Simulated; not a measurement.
**Single-point calculation of C**

C (1 atom in the cell), computed with DFT, PBE, plane waves, PAW, no spin polarisation.

The structure was made by a generator, so it may or may not be a known phase.

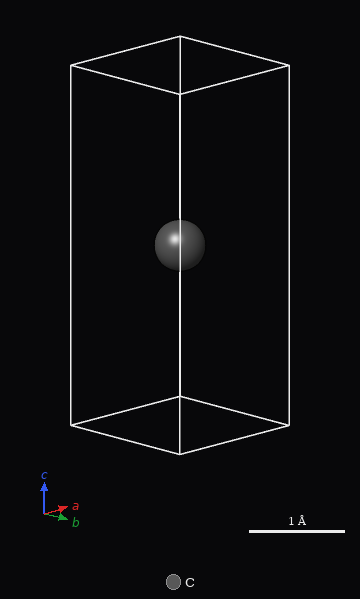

*The structure as given in the input (ball-and-stick view of the cell of the calculation, seen at an oblique angle).*

Near neighbours in the crystal (not all of them lie inside the picture): C has 4 C at 1.62 Å.

### Results in brief

- outcome: converged
- space group (tolerance 0.01 Å): P4/mmm (123)
- electrons treated: 4
- free energy: −248.3310 eV
- Fermi energy: 5.034 eV
- gap on the k-point mesh: none (metallic)
- pressure: 0.79 GPa
- largest force (length of the vector): under 0.001 eV/Å
- hardware: 1 thread of Arm Neoverse V2, 24 GiB of memory available, shared host
- wall time: 1.7 s
- peak memory: 0.28 GiB

### Remarks

Settings chosen away from the usual ones: kpoints.mp_grid.grid set to [23, 23, 11] (from [34, 34, 16]). These settings are looser than, or depart from, a standard set-up, so the numbers are not reference values for this system.

### Input file
```yaml
crystal:
  lattice:
    - [1.624578889, 0.0, 0.0]
    - [0.0, 1.624578889, 0.0]
    - [0.0, 0.0, 3.9329356516]
  atoms:
    - { symbol: C, position: [0.5, 0.5, 0.5] }
basis:
  ecutwfc: 420
kpoints:
  mp_grid: { grid: [23, 23, 11] }
hamiltonian:
  xc: pbe
scf:
  occupations: { method: gaussian, width: 0.1 }
output:
  forces: true
  eigenvalues: true
  stress: true
```

Launched with:
```bash
dft run input.yaml --threads 1 --pin off --max-ram 2560MiB --backend cpu --events-out ev --progress --plain --runs-dir out
```

### What the program printed
```
Engine: dft, aarch64-unknown-linux-gnu
Pseudopotentials: kind: paw
Pseudopotential: C, paw, valence charge 4, recommended cutoff 420 eV (normal), C.paw
Functional definition: PBE
  parameter kappa = 0.804
  parameter beta = 0.06672455060314922
  exchange = pbe_x(kappa = kappa, mu = beta*pi^2/3)
  correlation = pbe_c(beta = beta)
Crystal: 1 atoms, lattice volume = 10.380 Å³
Basis set: ecut = 420 eV, 201 PW (Γ), exchange–correlation on 24×24×54 points (8 copies of the dense FFT grid, shifted against one another)
Bands: 6, of which v1, the nominal top of the filled ones, is band 2 counted from 1 (1 counted from 0)
Symmetry: 16 space group operations
Space group: P4/mmm (ITA 123), of the structure as read, at distance tolerance 2.2e-5 Å
k-points: 468 of 5819
Non-local potential: C, projectors of the file, l = 0: 2, l = 1: 2, l = 2: 1
PAW form: soft (Blöchl's): semilocal exchange-correlation on the pseudo side does not see the compensation charge
PAW one-centre angular grid: C, 110 points (default); XC on 64 Gauss nodes
Initial density: superposition of atomic densities (neutral atoms: chi_scale 0, normalization atom), corrected by the library's trained network
Initial wavefunctions: pseudopotential atomic-orbital guess
Functional: x = pbe(κ = 0.804, μ = 0.2195149727645171), c = pbe(β = 0.06672455060314922)
SCF iter   1: F=—  HF=-248.328450 eV  |F-HF|=—  |Δ(HF+E_count)|=         —  Δρ=1.00e-2  dr2=6.00e-3  ethr=1.77e-3  ⟨swp⟩=5.0  Hψ=22761  notcnv=0
preconditioner: auto → LDOS  [metal: Δε(μ)=0.011 eV  Ē_g=20.622 eV  σ=0.100 eV  W_gap=0.06  n_scr=2 (ndim 8)  ℏωp=23.1 eV  f_vac=0.100  D(μ)=0.43/eV (n_scr^D=2)  β→1.0]
SCF iter   2: F=—  HF=-248.330981 eV  |F-HF|=—  |Δ(HF+E_count)|=   2.53e-3  Δρ=2.03e-3  dr2=3.10e-4  ethr=1.50e-4  ⟨swp⟩=2.4  Hψ=8153  notcnv=0  defer=5
SCF iter   3: F=—  HF=-248.331044 eV  |F-HF|=—  |Δ(HF+E_count)|=   6.31e-5  Δρ=4.18e-4  dr2=1.01e-5  ethr=7.74e-6  ⟨swp⟩=2.0  Hψ=3599  notcnv=0  defer=5
SCF iter   4: F=—  HF=-248.331033 eV  |F-HF|=—  |Δ(HF+E_count)|=   1.06e-5  Δρ=4.36e-5  dr2=7.24e-8  ethr=2.53e-7  ⟨swp⟩=1.5  Hψ=3094  notcnv=0  defer=5
iter 5 did not close the SCF: its close was put off for the readings that it lacked (scf_convergence_deferred on its scf_iter line)
SCF iter   5: F=-248.331033 eV  HF=-248.331033 eV  |F-HF|=1.31e-9  |Δ(HF+E_count)|=   9.64e-8  Δρ=6.82e-6  dr2=8.84e-10  ethr=1.81e-9  ⟨swp⟩=2.3  Hψ=3714  notcnv=0  defer=5
SCF iter   6: F=-248.331033 eV  HF=-248.331033 eV  |F-HF|=1.16e-11  |Δ(HF+E_count)|=   1.38e-9  Δρ=7.97e-7  dr2=1.43e-11  ethr=2.21e-11  ⟨swp⟩=1.4  Hψ=8375  notcnv=0
SCF 1 converged in 6 iterations: F = -248.331033 eV  dr2 = 1.43e-11
  greatest PAW one-centre occupation: 0.685 electrons in one spin orbital (limit 2), on the C atom at site 0 (counted from 0), in its partial waves of l = 0
```

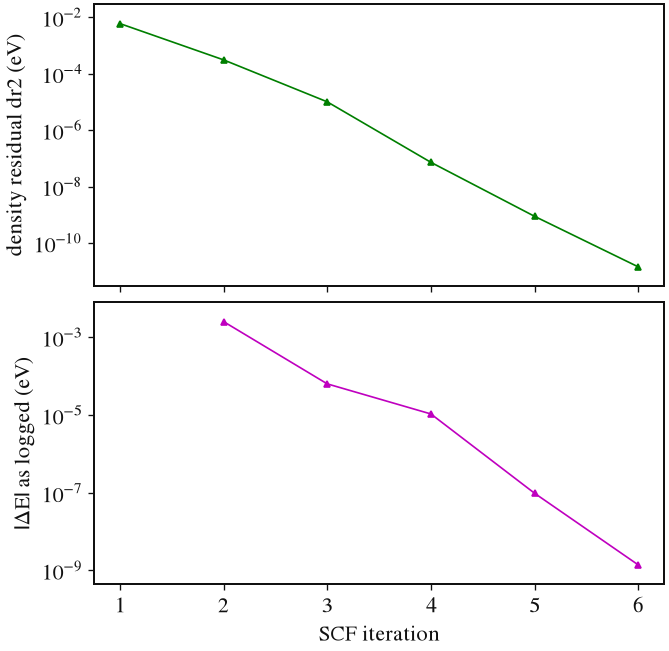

*Convergence of the self-consistent field: density residual dr2 and size of the energy change against the SCF iteration.*

The residual falls at every step.

```
SCF converged after 6 iterations
Free energy (F): -248.331033 eV
Harris-Foulkes:  -248.331033 eV  (|F-HF|=1.16e-11)
Internal energy: -248.328719 eV  (E = F + TS)
E sigma→0 (E₀):  -248.329876 eV
Entropy (-TS):   -0.002315 eV (-2.315 meV/atom)
Fermi energy:    5.033599 eV
--- Per-component energies (eV) ---
  E_band       = -10.959789
  E_kinetic    = 85.951094
  E_local      = -178.360465  (includes V_loc(G=0)·N_el)
  E_nonlocal   = 27.458207
  E_hartree    = 58.978275
  E_xc         = -47.186915
  E_vxc        = -58.392450  (∫ρ·V_xc dr)
  E_paw        = -98.370622  (= ΣΔE_a)
  E_vpaw       = -5.572723  (= ΣTr[D̂ρ^β])
  E_aug_tail   = 0.000005  (compensation charges beyond the density's cutoff)
  E_ewald      = -96.798298
  E_smearing   = -0.002315  (= −TS)
  E_closure    = -0.000000  (closes the sum)
  Σ components = -248.331033   (vs F -248.331033, Δ=0.00e0)
--- Forces (eV/Å), atoms counted from 1 ---
  atom   1  C      0.00000000     0.00000000     0.00000000
  max |Σ_I F_I| component: 3.94e-31 eV/Å
--- Stress (GPa, compression-positive) ---
        1.191662       0.000000       0.000000
        0.000000       1.191662       0.000000
        0.000000       0.000000      -0.006004
  P = ⅓ Tr σ = 0.7924 GPa (7.924 kbar)
--- Band table (eV; the first three rows and the last of 468) ---
  k-point 0: bands = ["-14.1217", "-1.4644", "8.8751", "20.7608", "20.7608", "26.3081"]
  k-point 1: bands = ["-14.1156", "-1.5420", "9.1232", "20.7610", "20.7610", "25.4643"]
  k-point 2: bands = ["-14.0990", "-1.7404", "9.8274", "20.7620", "20.7620", "23.6258"]
  k-point 467: bands = ["2.0285", "2.2998", "12.8944", "13.5865", "19.3990", "28.9506"]
```
